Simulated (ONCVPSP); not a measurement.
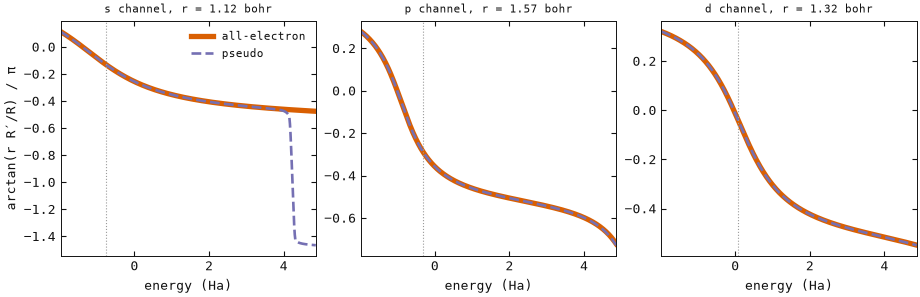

Unwrapped phase arctan(r R′/R) in units of π against energy, all-electron (solid) and pseudo (dashed); the pseudo phase is matched to the all-electron one at the reference energy. Here R(r) is the radial function. A near-vertical step is a level narrower than the spacing of the points behind the curves. The dotted line marks the reference energy of the channel. Not drawn: f: not judged.

- Ghost states: Going away from the reference energies, the phases part by more than π/2 in: s at about 4.2 Ha (above its reference energy, pseudo phase lower, at the flagged ghost). Such a step is either a state that only one of the two atoms has or an ordinary level shifted in energy. The separate test gives: no bound ghost flagged; GHOST(+) flagged for s at 119.3 eV.
- Range over which the phases agree within 0.05 rad: s: up to about 4.0 Ha; p: over the whole range drawn; d: over the whole range drawn.

# Pseudopotential generation, with input and output: Cl

Chlorine (Cl, Z = 17), core [Ne], reference valence 3s2 3p5, valence charge 7. Computed at this level: ONCV potential, PBE, scalar-relativistic, made with ONCVPSP 4.0.1.

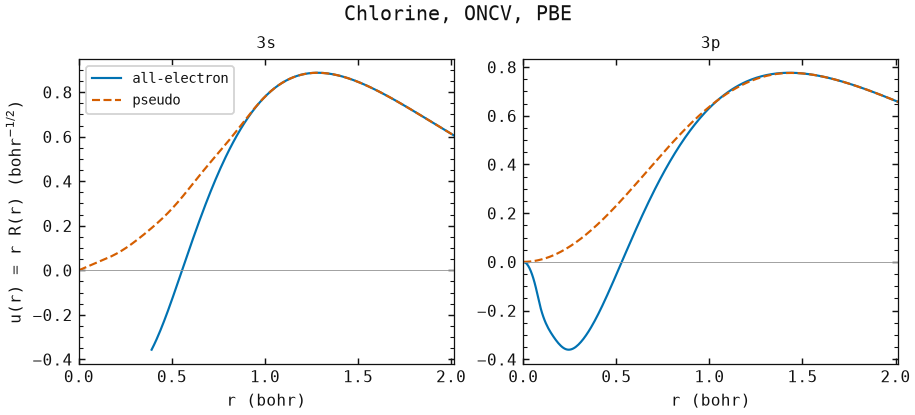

All-electron valence functions (solid) with their pseudo partners (dashed). The innermost oscillations of some all-electron curves aren't drawn. Reference configuration 3s2 3p5.

- Matching radii: 3s at 1.10 bohr; 3p at 1.55 bohr. The curves merge smoothly, so the plot gives these only roughly.
- Nodes of the pseudo-waves: 3s has no node; 3p has no node.
- Cutoffs needed: 87 Ha (loose) and 234 Ha (tight), as the cutoffs at which the residual kinetic energy of the hardest occupied pseudo-wave falls to 1 and 0.1 mHa per electron.

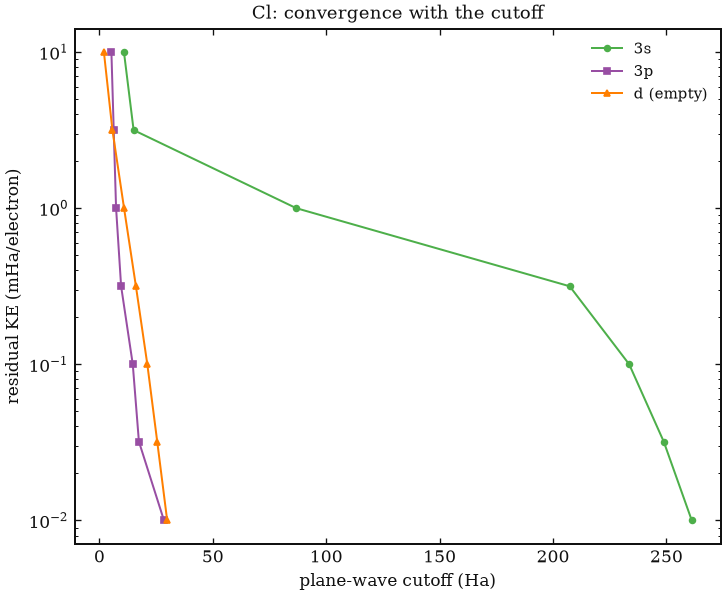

Residual kinetic energy of the pseudo-waves (the first of each channel, and further valence shells) beyond the plane-wave cutoff, as the generator prints it.

- Hardest wave at 1 mHa per electron: 3s, with rc = 1.10 bohr and qcut = 5.1 1/bohr. The optimisation minimises, but can't always remove, the kinetic energy above qcut²/2 = 13.0 Ha, and a larger rc would as a rule soften the wave at some cost in transferability.
- Cutoffs for 1 mHa per electron: 3s: 87 Ha; d (empty): 11 Ha; 3p: 7.3 Ha.
- Cutoffs for the occupied states: 87 Ha for 1 mHa and 234 Ha for 0.1 mHa per electron. The first is set by 3s.

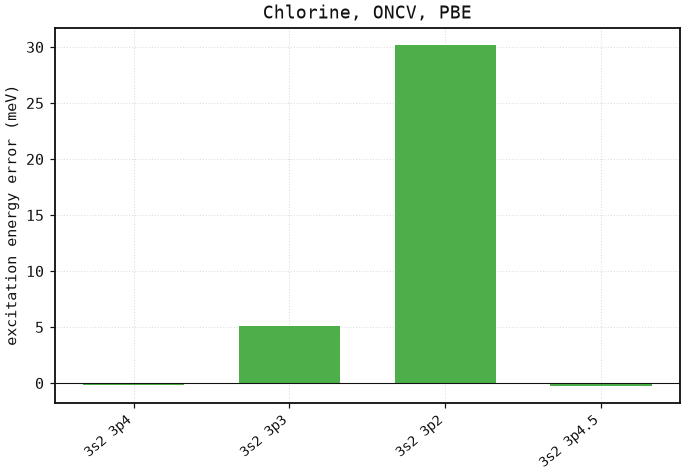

Errors, all-electron minus pseudo, of the energies of valence configurations relative to the unpolarised reference 3s2 3p5.

- Worst configuration: 3s2 3p2 (charge +3): the error is +30 meV on an all-electron energy of +77.63 eV relative to the reference, or 0.039 %.
- Configurations within 10 meV and within 50 meV: 3 and 4 of 4.
- Errors in meV: 3s2 3p4: -0.2; 3s2 3p3: +5.1; 3s2 3p2: +30; 3s2 3p4.5: -0.3.

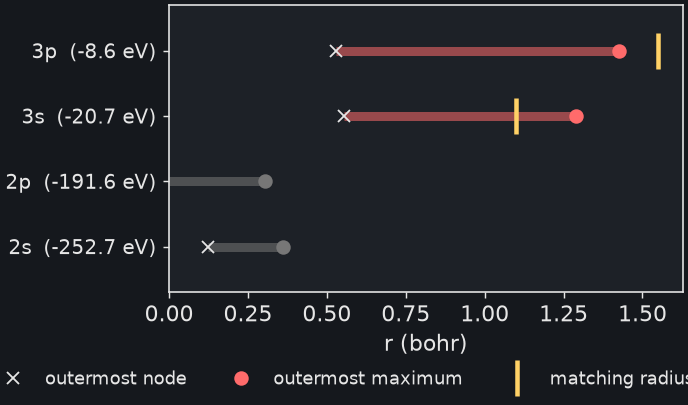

Outer shells of the all-electron reference atom: each bar runs from the outermost node (or the nucleus) to the outermost maximum of u(r); the tick is the radius chosen for the pseudo-wave. Shells without a tick have no pseudo-wave of their own. Levels, nodes and maxima are from ld1.x, scalar-relativistic.

- Radii against the shells: 3s: 1.10 bohr, between node and maximum; 3p: 1.55 bohr, outside the maximum.

Input and output of the run follow.

Input:
```
# ATOM AND REFERENCE CONFIGURATION
# atsym  z   nc   nv     iexc    psfile
  Cl 17.00    3    2        4      upf
#
#   n    l    f
    1    0    2.00
    2    0    2.00
    2    1    6.00
    3    0    2.00
    3    1    5.00
#
# PSEUDOPOTENTIAL AND OPTIMIZATION
# lmax
    2
#
#   l,   rc,      ep,       ncon, nbas, qcut
    0    1.10    0.00    5   10    5.10
    1    1.55    0.00    3    7    6.10
    2    1.30    0.07    4    7    7.80
#
# LOCAL POTENTIAL
# lloc, lpopt,  rc(5),   dvloc0
    4    5    0.70    3.00
#
# VANDERBILT-KLEINMAN-BYLANDER PROJECTORs
# l, nproj, debl
    0    2    3.00
    1    2    3.30
    2    2    1.40
#
# MODEL CORE CHARGE
# icmod, fcfact, rcfact
    0    0.00    0.00
#
# LOG DERIVATIVE ANALYSIS
# epsh1, epsh2, depsh
   -2.00    5.00    0.02
#
# OUTPUT GRID
# rlmax, drl
    6.00    0.01
#
# TEST CONFIGURATIONS
# ncnf
    4
# nvcnf
#   n    l    f
    2
    3    0    2.00
    3    1    4.00
#
    2
    3    0    2.00
    3    1    3.00
#
    2
    3    0    2.00
    3    1    2.00
#
    2
    3    0    2.00
    3    1    4.50
#
```

Command:
```bash
oncvpsp.x < Cl.dat > Cl.out
```

Log (extracts):
```
ONCVPSP  (Optimized Norm-Conservinng Vanderbilt PSeudopotential)
scalar-relativistic version 4.0.1

#   n    l    f        energy (Ha)
    1    0    2.00    -1.0110868E+02
    2    0    2.00    -9.2864454E+00
    2    1    6.00    -7.0422518E+00
    3    0    2.00    -7.6041725E-01
    3    1    5.00    -3.1586689E-01

Reference configufation results
  iterations    23
  all-electron total energy (Ha)   -4.61433302D+02

Begin loop to  construct optimized pseudo wave functions
and semi-local pseudopoentials for all angular momenta

   Wellstate for l =  0  n =  5
     eigenvalue =   2.2396
     asymptotic potential =   2.7396
     half-point radius =  3.3273

Calculating optimized projector #   1

 for l=   0

    Fraction of norm inside rc  0.230373
    Optimizing pswf for qcut=   5.12 a_B^-1,  ecut=  13.08 Ha
    Residual kinetic energy error=  4.30D-03 Ha

    Energy error per electron        Cutoff
         Ha          eV             Ha
         0.01000     0.27211       10.79
         0.00100     0.02721       86.75
         0.00010     0.00272      233.55
         0.00001     0.00027      261.14

Calculating optimized projector #   2

 for l=   0

    Fraction of norm inside rc  0.064570
    Optimizing pswf for qcut=   5.12 a_B^-1,  ecut=  13.08 Ha
    Residual kinetic energy error=  1.89D-02 Ha

    Energy error per electron        Cutoff
         Ha          eV             Ha
         0.01000     0.27211       28.90
         0.00100     0.02721      242.53
         0.00010     0.00272      305.28
         0.00001     0.00027      333.34

   Wellstate for l =  1  n =  5
     eigenvalue =   2.9841
     asymptotic potential =   3.4841
     half-point radius =  3.1273

Calculating optimized projector #   1

 for l=   1

    Fraction of norm inside rc  0.414520
    Optimizing pswf for qcut=   6.09 a_B^-1,  ecut=  18.54 Ha
    Residual kinetic energy error=  1.99D-05 Ha

    Energy error per electron        Cutoff
         Ha          eV             Ha
         0.01000     0.27211        5.26
         0.00100     0.02721        7.32
         0.00010     0.00272       14.68
         0.00001     0.00027       28.44

Calculating optimized projector #   2

 for l=   1

    Fraction of norm inside rc  0.104206
    Optimizing pswf for qcut=   6.09 a_B^-1,  ecut=  18.54 Ha
    Residual kinetic energy error=  1.21D-04 Ha

    Energy error per electron        Cutoff
         Ha          eV             Ha
         0.01000     0.27211        7.45
         0.00100     0.02721        9.68
         0.00010     0.00272       19.31
         0.00001     0.00027       54.53

   Wellstate for l =  2  n =  3
     eigenvalue =   0.0700
     asymptotic potential =   0.5700
     half-point radius = 25.4806

   Wellstate for l =  2  n =  4
     eigenvalue =   1.4700
     asymptotic potential =   1.9700
     half-point radius =  3.2945

Calculating optimized projector #   1

 for l=   2

    Fraction of norm inside rc  0.002875
    Optimizing pswf for qcut=   7.79 a_B^-1,  ecut=  30.32 Ha
    Residual kinetic energy error=  8.42D-06 Ha

    Energy error per electron        Cutoff
         Ha          eV             Ha
         0.01000     0.27211        1.95
         0.00100     0.02721       10.84
         0.00010     0.00272       21.10
         0.00001     0.00027       29.85

Calculating optimized projector #   2

 for l=   2

    Fraction of norm inside rc  0.200997
    Optimizing pswf for qcut=   7.79 a_B^-1,  ecut=  30.32 Ha
    Residual kinetic energy error=  2.00D-03 Ha

    Energy error per electron        Cutoff
         Ha          eV             Ha
         0.01000     0.27211       24.53
         0.00100     0.02721       32.59
         0.00010     0.00272       58.35
         0.00001     0.00027       98.07

Construct Vanderbilt / Kleinmman-Bylander projectors

B matrix Hermiticity error, ll=   0
   1   2   -1.7951E-04

  Orthonormal projector coefficients  6.8620E+01  7.2038E+00

B matrix Hermiticity error, ll=   1
   1   2   -1.9303E-04

  Orthonormal projector coefficients  6.8206E+00  6.9820E-01

B matrix Hermiticity error, ll=   2
   1   2    6.6703E-06

  Orthonormal projector coefficients -7.7266E+00 -2.5743E+00

Pseudoatom total energy  -14.925256

Diagnostic tests using Vanderbilt-Kleinman-Bylander pseudopotentials
  1 or more projectors used as specified by nproj input data

   l    rcore       rmatch      e in        delta e   norm test  slope test

   0   1.1055163   1.1390821  -0.7604173  -0.0000024   1.0000439   1.0000185
   0   1.1055163   1.1390821   2.2395827   0.0000390   1.0003912   1.0003912

   1   1.5547123   1.6019167  -0.3158669   0.0000127   1.0000425   1.0002068
   1   1.5547123   1.6019167   2.9841331   0.0000223   1.0002285   1.0002285

   2   1.3070993   1.3467857   0.0700000   0.0000142   1.0000699   1.0000699
   2   1.3070993   1.3467857   1.4700000   0.0000149   1.0001387   1.0001387

 Testing for bound ghosts
   n   l    E NL Schr. Eq   E Basis Diag.   E Cutoff

   1   0       -0.760420       -0.728941    364.03

   2   1       -0.315854       -0.306560     91.48

 Testing for highly-localized positive-energy ghosts
       l    <radius>/rc     E Basis Diag.   E Cutoff

       0        0.926168        4.383609    364.03  WARNING - GHOST(+)

Test configuration 0

   n   l     f        eae           eps        diff
   1   0  2.0000 -101.10868280
   2   0  2.0000   -9.28644538
   2   1  6.0000   -7.04225176
   3   0  2.0000   -0.76041725   -0.76041964   -2.39D-06
   3   1  5.0000   -0.31586689   -0.31585416    1.27D-05

    Total energies and differences
      AE_ref= -4.61433302D+02  AE_tst= -4.61433302D+02  dif=  0.00D+00
      PS_ref= -1.49252563D+01  PS_tst= -1.49252563D+01  dif= -3.73D-14
      PSP excitation error=  3.73D-14

Test configuration 1

   n   l     f        eae           eps        diff
   1   0  2.0000 -101.58997250
   2   0  2.0000   -9.75782389
   2   1  6.0000   -7.51474620
   3   0  2.0000   -1.17943899   -1.17933647    1.03D-04
   3   1  4.0000   -0.71388463   -0.71379038    9.42D-05

    Total energies and differences
      AE_ref= -4.61433302D+02  AE_tst= -4.60923400D+02  dif=  5.10D-01
      PS_ref= -1.49252563D+01  PS_tst= -1.44153473D+01  dif=  5.10D-01
      PSP excitation error= -6.13D-06

Test configuration 2

   n   l     f        eae           eps        diff
   1   0  2.0000 -102.16287788
   2   0  2.0000  -10.31132582
   2   1  6.0000   -8.07035097
   3   0  2.0000   -1.65066312   -1.65011904    5.44D-04
   3   1  3.0000   -1.16439521   -1.16387517    5.20D-04

    Total energies and differences
      AE_ref= -4.61433302D+02  AE_tst= -4.59988241D+02  dif=  1.45D+00
      PS_ref= -1.49252563D+01  PS_tst= -1.34803810D+01  dif=  1.44D+00
      PSP excitation error=  1.86D-04

Test configuration 3

   n   l     f        eae           eps        diff
   1   0  2.0000 -102.81896836
   2   0  2.0000  -10.93703232
   2   1  6.0000   -8.69929363
   3   0  2.0000   -2.16371979   -2.16202958    1.69D-03
   3   1  2.0000   -1.65791535   -1.65621457    1.70D-03

    Total energies and differences
      AE_ref= -4.61433302D+02  AE_tst= -4.58580469D+02  dif=  2.85D+00
      PS_ref= -1.49252563D+01  PS_tst= -1.20735348D+01  dif=  2.85D+00
      PSP excitation error=  1.11D-03

Test configuration 4

   n   l     f        eae           eps        diff
   1   0  2.0000 -101.33708112
   2   0  2.0000   -9.51096942
   2   1  6.0000   -7.26722044
   3   0  2.0000   -0.96249087   -0.96246519    2.57D-05
   3   1  4.5000   -0.50749013   -0.50746021    2.99D-05

    Total energies and differences
      AE_ref= -4.61433302D+02  AE_tst= -4.61228144D+02  dif=  2.05D-01
      PS_ref= -1.49252563D+01  PS_tst= -1.47200892D+01  dif=  2.05D-01
      PSP excitation error= -9.20D-06
```

Results in brief:

- outcome: generated
- cutoffs needed: 87 Ha and 234 Ha (the cutoffs at which the residual kinetic energy of the hardest occupied pseudo-wave falls to 1 and 0.1 mHa per electron)
- ghost test: no bound ghost flagged; GHOST(+) flagged for s at 119.3 eV
- largest excitation error: +30 meV (all-electron minus pseudo) for 3s2 3p2, out of 4 test configurations
- range over which the phases arctan(r R′/R) at the test radius agree within 0.05 rad (a looser test near the poles than one of phase shifts): s: up to about 4.0 Ha; p: over the whole range computed; d: over the whole range computed; f: not judged, local potential alone
- hardware: 1 CPU thread, shared host
- wall time: 2.3 s
